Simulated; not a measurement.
A series of calculations on BH3OF2

**1. Relaxation**

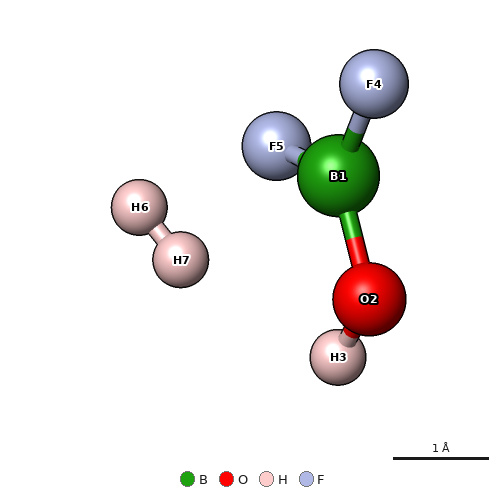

Starting structure of BH$_{3}$OF$_{2}$. A ball-and-stick model, seen at a tilt.

The run was meant to prepare an end point of a later path (reaction) calculation, from a guessed geometry; whether the relaxed structure still is that end point isn't judged here.

These are results of RKS PBE0-D4/6-31G*, not measurements.

The input:
```yaml
crystal:
  periodic: [false, false, false]
  atoms:
    - { symbol: B, position_ang: [-0.026249, -0.257727, 0.15396] }
    - { symbol: O, position_ang: [0.000718, -0.477013, 1.51311] }
    - { symbol: H, position_ang: [-0.888862, -0.457364, 1.886745] }
    - { symbol: F, position_ang: [1.105792, -0.250846, -0.517883] }
    - { symbol: F, position_ang: [-1.167378, -0.089192, -0.503993] }
    - { symbol: H, position_ang: [0.047974, 2.097531, 0.602089] }
    - { symbol: H, position_ang: [0.139704, 1.71541, 1.191573] }
basis:
  gaussian: { orbitals: "6-31G*" }
hamiltonian:
  xc: pbe0
  dispersion: d4
relax:
  f_tol: 0.03
  max_steps: 50
```

Run as
```bash
dft run input.yaml --threads 1 --pin off --max-ram 2048MiB --backend cpu --events-out ev --progress --plain --runs-dir out
```

**Predict the outcome.**

After 21 accepted moves (25 points after the start) the energy has fallen by 4.10 kcal/mol. Largest force component: 1.2 eV/Å at the start, 0.024 eV/Å at the end. The line search rejected the trial steps at points 10, 15, 16, 22 of the run, counted from 0. The forces were under the threshold at step 6 (counted from 0), but the run went on from there. The largest move after the best rigid fit is that of H6, 1.14 Å. Largest moves by element: H 1.14 Å, F 0.70 Å, B 0.44 Å, O 0.22 Å. Among the contacts that change: H6–H7 0.708 → 0.744 Å, B1–O2 1.377 → 1.351 Å. The run took 45 s on 1 thread of Arm Neoverse V2, with other jobs on the host, peak memory 0.13 GiB.

The structure at the end:

```xyz
7

B    -0.0324   -0.6652   -0.0221
O     0.0487   -0.4222    1.3040
H    -0.8186   -0.2480    1.6890
F     1.0668   -0.9222   -0.7042
F    -1.1948   -0.6526   -0.6668
H    -0.0224    2.9556    1.3549
H     0.1646    2.2355    1.3708
```

The end point in the same view:

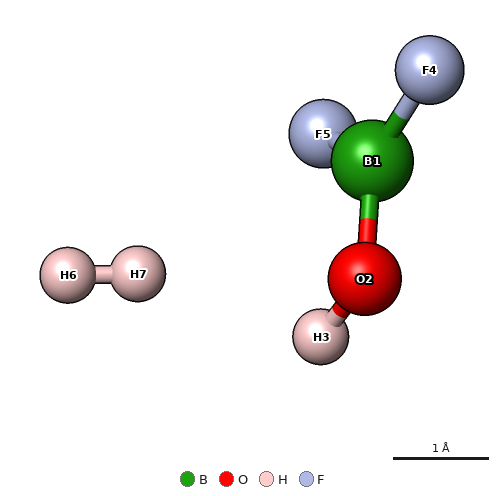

Limits of the set-up: the start holds two separate molecules, 2.2 Å apart at their closest, whose relative position is a soft coordinate.

**2. Relaxation**

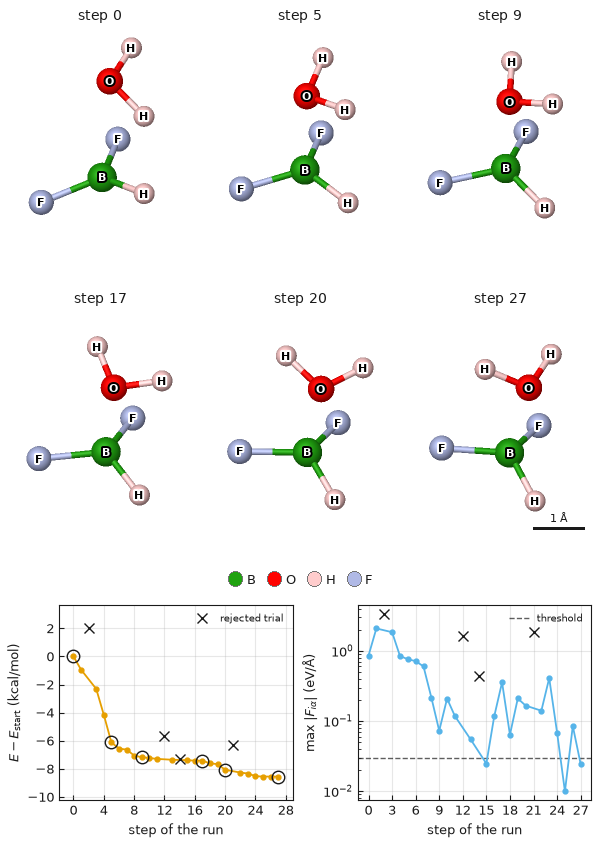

Frames of a relaxation of BH$_{3}$OF$_{2}$, marked on the history of the run. Style: ball-and-stick. Shown from a free direction.

The run was meant to prepare an end point of a later path (reaction) calculation, from a guessed geometry; whether the relaxed structure still is that end point isn't judged here.

These are results of an electronic-structure code, RKS PBE0-D4/6-31G*, not measurements. Set-up: no spin polarisation; force threshold 0.03 eV/Å; at most 50 steps.

**Describe the path.**

The energy falls by 8.55 kcal/mol in 23 accepted moves (27 points after the start). Largest force component: 0.85 eV/Å at the start, 0.024 eV/Å at the end. The line search rejected the trial steps at points 2, 12, 14, 21 of the run, counted from 0. The forces were under the threshold at step 15 (counted from 0), but the run went on from there. The largest moves after the best rigid fit, 1.30 Å, are those of H atoms. Largest moves by element: H 1.30 Å, F 0.78 Å, O 0.67 Å, B 0.35 Å. Near-neighbour distances that change, for instance: B–O 2.602 → 1.810 Å, B–F 1.316 → 1.359 Å, H–O 0.985 → 0.972 Å, B–H 1.193 → 1.198 Å. Among the angles between lasting bonds that change: F–B–F 119.1° → 115.0°, H–O–H 103.6° → 106.1°, F–B–H 120.7° → 118.2°. Cost: 46 s on 1 thread of Arm Neoverse V2, with other jobs on the host, peak memory 0.13 GiB. From step 0 to 5: the O atom moves most (0.40 Å), energy −6.12 kcal/mol. From step 5 to 9: an H atom moves most (0.25 Å), energy −1.06 kcal/mol. From step 9 to 17: an H atom moves most (0.35 Å), energy −0.24 kcal/mol. From step 17 to 20: H atoms move most (0.39 Å), energy −0.65 kcal/mol. From step 20 to 27: an H atom moves most (0.37 Å), energy −0.49 kcal/mol.

**3. Path**

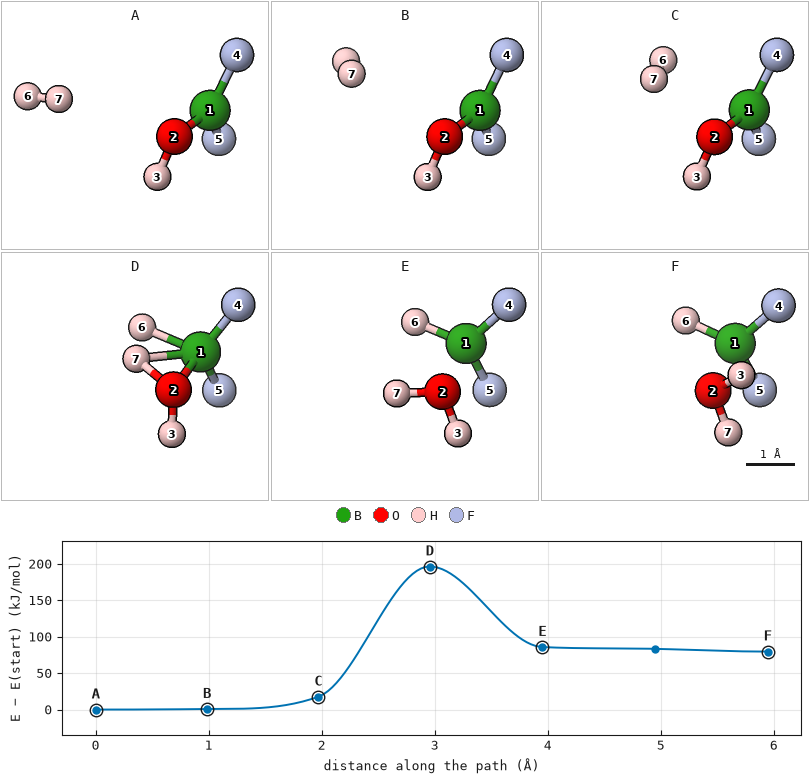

A search for the minimum-energy path of BH3OF2, made up at the start of BHOF$_{2}$ and H2 by the nudged elastic band. Images are numbered from 0 (start) to 6 (end). Frames A to F are images 0, 1, 2, 3, 4, 6. The picture is a ball-and-stick view, seen at a tilt.

All numbers below come from RKS PBE0-D4/6-31G*. Run with 5 movable images; climbing image; force threshold 0.05 eV/Å; iteration limit 60; starting path through a guess of the saddle point.

### Describe the mechanism and the energy profile.

Forward barrier 196.3 kJ/mol, backward barrier 116.7 kJ/mol, with image 3 at the top; the reaction energy is +79.7 kJ/mol. Breaking: B1–O2 (1.35 → 1.55 at the top → 1.81 Å), H6–H7 (0.74 → 1.05 at the top → 2.96 Å). Forming: B1–H6 (3.87 → 1.38 at the top → 1.20 Å), O2–H7 (2.66 → 1.25 at the top → 0.97 Å). The band is converged. At the top, the vibrational analysis gives one imaginary mode (1465i cm⁻¹), as a transition state must have.

Limits of the set-up: the start holds two separate molecules, 2.7 Å apart at their closest, whose relative position is a soft coordinate.

Cost: 99 s on 1 thread of Arm Neoverse V2, on a shared host, peak memory 0.11 GiB.
